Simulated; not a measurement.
# Structure: Honeycomb GeS monolayer

Honeycomb GeS monolayer; a = 3.470 Å in the plane. This is the relaxed structure, by PBE with D3(BJ) dispersion.

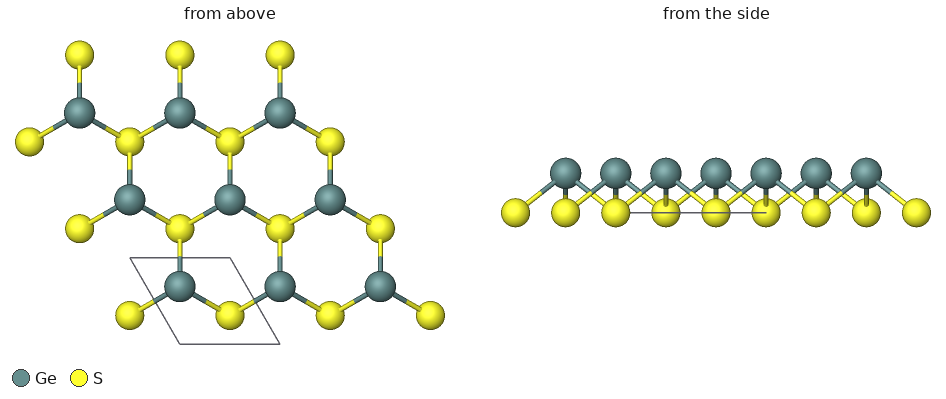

From bottom to top the planes hold S, Ge, and the layer measures 1.36 Å from the lowest to the highest nuclei. Each Ge has three S neighbours, 2.42 Å away.

The run (cell relaxation, PBE-D3(BJ), GeS, 2 atoms, k-mesh 12×12×1, cutoff 420 eV) took 26 s on 2 threads of Arm Neoverse V1, shared host.
